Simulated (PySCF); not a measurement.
**Frequency calculation of CoO2F**

System: CoO2F, multiplicity 5.
Method: UKS-based PBE0, Co def2-TZVP, O def2-TZVP, F def2-TZVP; non-relativistic Hamiltonian; density fitting (PySCF 2.14.0).

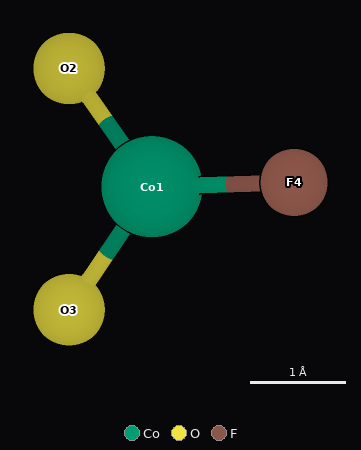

**Figure 1.** The structure as given in the input (ball-and-stick view, seen at a tilt; atoms are numbered from 1 in the order of the input). Sticks mark near contacts. Bond lengths as drawn: Co–F 1.74 Å and Co–O 1.62 Å.

## The input
```python
from pyscf import gto, scf, dft
mol = gto.M(atom='''
Co    -0.006010     0.000000     0.000000
O     -1.018136     1.271257     0.000000
O     -1.018136    -1.271257     0.000000
F      1.730617     0.000000     0.000000''',
    basis={'Co': 'def2-TZVP', 'O': 'def2-TZVP', 'F': 'def2-TZVP'},
    charge=0, spin=4)
mf = dft.UKS(mol, xc='PBE0')
mf.grids.atom_grid = (75, 302)
aux = {'Co': 'def2-universal-JKFIT', 'O': 'def2-universal-JKFIT', 'F': 'def2-universal-JKFIT'}
mf = mf.density_fit(auxbasis=aux)
mf.conv_tol = 1e-09
mf.diis_space = 10
mf.max_cycle = 60
mf.verbose = 4
mf.kernel()
```

The script is an equivalent of the set-up of the self-consistent field. The run itself was carried out by a driver, which started from the orbitals of the step before it where there was one and computed the further properties.

Launched with:
```bash
OMP_NUM_THREADS=4 python axn.py task.json out
```

## The program's output
```
init E= -1632.57341175898
  alpha nocc = 28  HOMO = -0.351500207054662  LUMO = -0.139061855643185
  beta  nocc = 24  HOMO = -0.344153149806155  LUMO = -0.201926974696354
  HOMO = -0.344153149806  LUMO = -0.201926974696  gap/eV = 3.87017
cycle= 1 E= -1632.57341175881  delta_E= 1.67e-10  |g|= 2.73e-05  |ddm|= 9.19e-06
  alpha nocc = 28  HOMO = -0.351497068834598  LUMO = -0.139054824439523
  beta  nocc = 24  HOMO = -0.344155709034663  LUMO = -0.201923363522637
  HOMO = -0.344155709035  LUMO = -0.201923363523  gap/eV = 3.87034
cycle= 2 E= -1632.57341175274  delta_E= 6.07e-09  |g|= 0.000166  |ddm|= 5.36e-05
  alpha nocc = 28  HOMO = -0.351499778873124  LUMO = -0.139060835703201
  beta  nocc = 24  HOMO = -0.344153619414979  LUMO = -0.201926511173942
  HOMO = -0.344153619415  LUMO = -0.201926511174  gap/eV = 3.87020
cycle= 3 E= -1632.57341175898  delta_E= -6.24e-09  |g|= 9.66e-07  |ddm|= 4.6e-05
  alpha nocc = 28  HOMO = -0.351499768043106  LUMO = -0.139060811650207
  beta  nocc = 24  HOMO = -0.344153615571155  LUMO = -0.201926503743144
  HOMO = -0.344153615571  LUMO = -0.201926503743  gap/eV = 3.87020
cycle= 4 E= -1632.57341175899  delta_E= -5.91e-12  |g|= 4.99e-07  |ddm|= 6.74e-07
  alpha nocc = 28  HOMO = -0.351499766817696  LUMO = -0.13906078825158
  beta  nocc = 24  HOMO = -0.344153647382485  LUMO = -0.201926523594408
  HOMO = -0.344153647382  LUMO = -0.201926523594  gap/eV = 3.87020
Extra cycle  E= -1632.57341175898  delta_E= 7.5e-12  |g|= 1.14e-06  |ddm|= 1.26e-06
converged SCF energy = -1632.57341175898  <S^2> = 6.0443044  2S+1 = 5.0176905
```

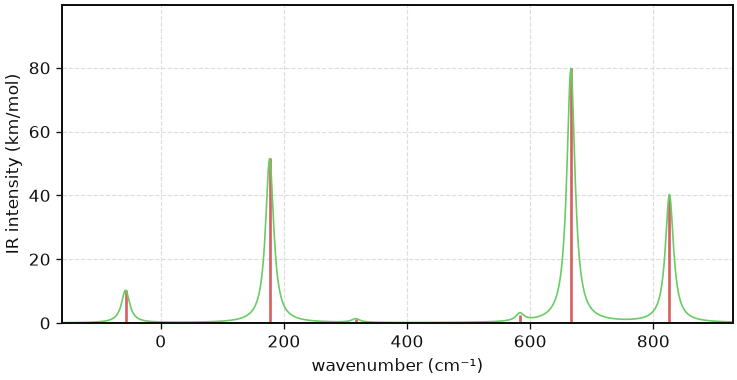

**Figure 2.** Harmonic infrared spectrum, unscaled: sticks (degenerate modes added up, dark ones marked on the axis) with a Lorentzian envelope of 16 cm⁻¹ full width, scaled to the tallest stick; imaginary modes are drawn at negative wavenumbers. 6 modes from 57i to 826 cm⁻¹, 1 imaginary beyond 8i (57i cm⁻¹): not a clean minimum; so soft a mode can be a shallow saddle, an incomplete relaxation or noise of the force constants. The strongest line is at 666 cm⁻¹ (80 km/mol). All modes, in cm⁻¹ (km/mol): 57i (10.2), 177 (52), 317 (1.2), 583 (2.5), 666 (80), 826 (40).

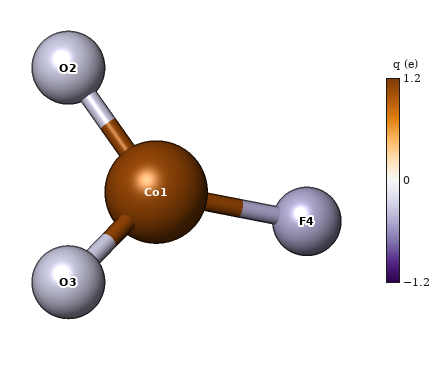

**Figure 3.** Mulliken charges, as the colour of each atom (ball-and-stick view, seen at a tilt; atoms are numbered from 1 in the order of the input). By element: Co +1.10, O −0.31 and F −0.47 e.

## Results in brief

- outcome: converged
- total energy: −1632.573412 hartree
- ⟨S²⟩: 6.044
- zero-point energy: 0.005853 hartree
- dipole moment: 0.38 D
- wavenumbers, lowest and highest: 57i and 826 cm⁻¹
- hardware: 4 threads of Arm Neoverse V1, 24 GiB of memory available, shared host
- wall time: 78 s (CPU time 4.1 min)
- peak memory: 1.7 GiB
